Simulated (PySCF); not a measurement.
# Run report: C$_{2}$H$_{3}$Cl$_{3}$Si, NMR shielding calculation

The run: NMR shielding calculation of C$_{2}$H$_{3}$Cl$_{3}$Si. Method and program: GIAO PBE0/pcSseg-1 NMR shielding, non-relativistic, IEF-PCM chloroform (PySCF 2.14.0).

The geometry comes from this level: PBE0-D3(BJ)/def2-SVP. Figures and captions count atoms from 1; the log counts them from 0 in places.

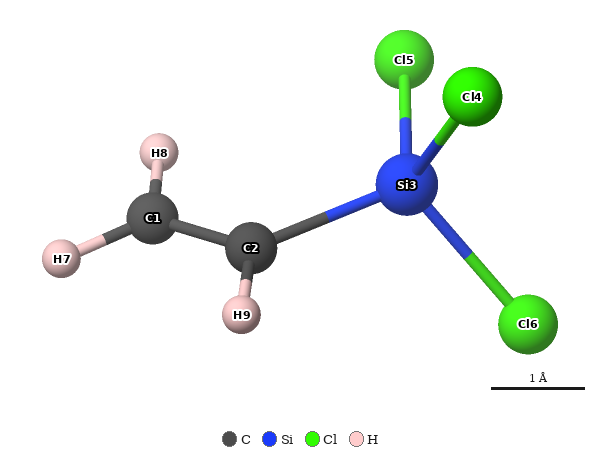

The input geometry (ball-and-stick view, seen at a tilt; atoms are numbered from 1 in the order of the input).

**Input file**
```
{"job": {"xc": "PBE0", "basis": "pcSseg-1", "solvent": "chloroform", "kind": "nmr", "pop": true}, "charge": 0, "multiplicity": 1}
C     -1.606612    -0.109736     0.049374
C     -0.421396    -0.451747    -0.465601
Si     1.182604     0.213867     0.148794
Cl     2.427702    -1.303613     0.744514
Cl     0.880444     1.470749     1.743588
Cl     2.137170     1.244194    -1.346957
H     -2.543859    -0.514789    -0.346564
H     -1.687866     0.590354     0.887457
H     -0.377903    -1.154906    -1.307058
```

The first line tells a small driver script what to run in PySCF; the rest is the geometry in Å.

Run as:
```bash
OMP_NUM_THREADS=1 python <driver script> task.json out
```

**Log**
```
coarse grid: 10528 points
cycle   1  E = -1747.4192910185  dE =  6.225e-01  |g| = 4.449e-01  |ddm| = 2.885e+00
cycle   2  E = -1747.4026547351  dE =  1.664e-02  |g| = 5.309e-01  |ddm| = 1.038e+00
cycle   3  E = -1747.4728560336  dE = -7.020e-02  |g| = 4.827e-02  |ddm| = 5.849e-01
cycle   4  E = -1747.4732060611  dE = -3.500e-04  |g| = 3.209e-02  |ddm| = 6.371e-02
cycle   5  E = -1747.4734619230  dE = -2.559e-04  |g| = 7.167e-03  |ddm| = 2.624e-02
cycle   6  E = -1747.4734745155  dE = -1.259e-05  |g| = 1.314e-03  |ddm| = 6.822e-03
cycle   7  E = -1747.4734748976  dE = -3.821e-07  |g| = 4.739e-04  |ddm| = 1.491e-03
final grid: 85696 points
cycle   8  E = -1747.5049517099  dE = -2.719e-05  |g| = 6.071e-03  |ddm| = 1.554e-02
cycle   9  E = -1747.5049514700  dE =  2.398e-07  |g| = 5.331e-03  |ddm| = 8.713e-03
cycle  10  E = -1747.5049586083  dE = -7.138e-06  |g| = 7.629e-04  |ddm| = 4.776e-03
cycle  11  E = -1747.5049587288  dE = -1.206e-07  |g| = 8.475e-05  |ddm| = 7.200e-04
cycle  12  E = -1747.5049587304  dE = -1.522e-09  |g| = 2.852e-05  |ddm| = 1.084e-04
cycle  13  E = -1747.5049587305  dE = -1.523e-10  |g| = 1.507e-05  |ddm| = 2.776e-05
```

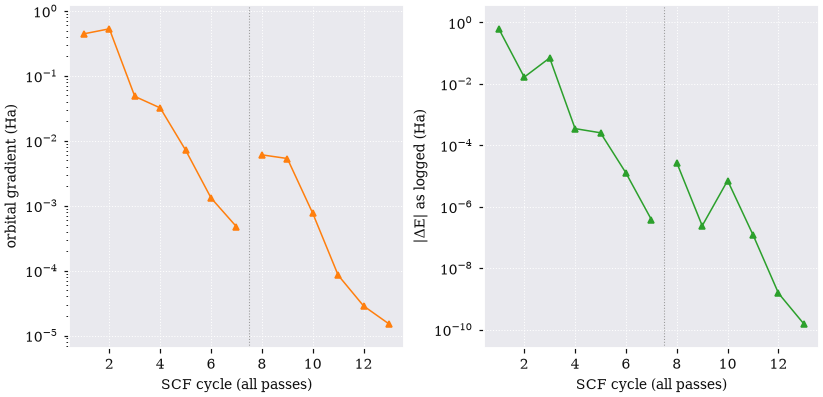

Convergence of the self-consistent field: orbital gradient and size of the energy change against the SCF cycle. The dotted line marks the change from a coarse to the final integration grid. The first 7 cycles use a coarse grid, the final grid takes over at cycle 8, and the field converges after 13 cycles in all.

```
converged SCF energy = -1747.5049587305

GIAO shielding tensors (ppm)
atom      isotropic    diamagn.    paramagn.     s11        s22        s33       span
  0 C       32.634     254.075    -221.441    -93.635     22.443    169.094    262.729
  1 C       46.350     262.308    -215.958    -64.258     44.875    158.433    222.692
  2 Si     326.457     875.301    -548.844    304.714    330.370    344.286     39.572
  3 Cl     806.642    1147.050    -340.408    686.708    770.171    963.047    276.340
  4 Cl     845.102    1148.149    -303.046    704.879    851.850    978.578    273.699
  5 Cl     805.401    1147.118    -341.717    686.273    768.668    961.262    274.990
  6 H       24.426      28.348      -3.922     21.808     23.606     27.865      6.056
  7 H       24.616      30.536      -5.921     20.604     22.779     30.465      9.861
  8 H       24.969      30.230      -5.261     23.286     23.766     27.856      4.570
```

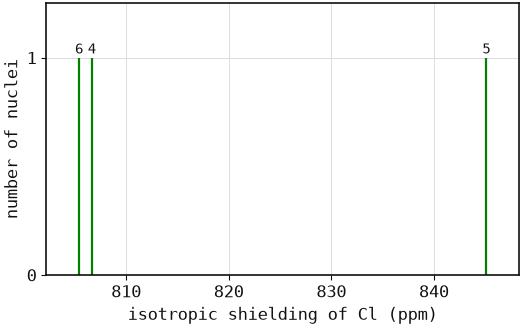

Isotropic shieldings of the chlorine nuclei in this fixed geometry, labelled by atom number; shielding grows to the right, so chemical shift grows to the left. The least shielded is Cl6 (805.4 ppm), the most shielded Cl5 (845.1 ppm).

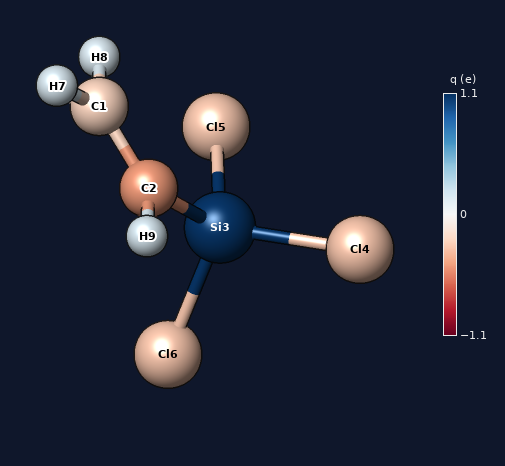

IAO charges, as the colour of each atom (ball-and-stick view, seen at a tilt; atoms are numbered from 1 in the order of the input). By element: C −0.47 to −0.23, Si +1.07, Cl −0.29 and H +0.16 to +0.18 e.

**Key numbers**

```json
{"quantity": "outcome", "value": "converged"}
{"quantity": "total energy", "value": "−1747.504959 hartree"}
{"quantity": "HOMO", "value": "−8.56 eV"}
{"quantity": "LUMO", "value": "−1.14 eV"}
{"quantity": "dipole moment", "value": "3.03 D"}
{"quantity": "isotropic shielding, C", "value": "32.6 to 46.4 ppm"}
{"quantity": "isotropic shielding, Si", "value": "326.5 ppm"}
{"quantity": "isotropic shielding, Cl", "value": "805.4 to 845.1 ppm"}
{"quantity": "isotropic shielding, H", "value": "24.4 to 25.0 ppm"}
{"quantity": "hardware", "value": "1 CPU thread, shared host"}
{"quantity": "wall time", "value": "15 s"}
{"quantity": "peak memory", "value": "0.87 GiB"}
```

Hardware: one thread of Intel Xeon at 2.6 GHz. The machine was shared with other jobs.
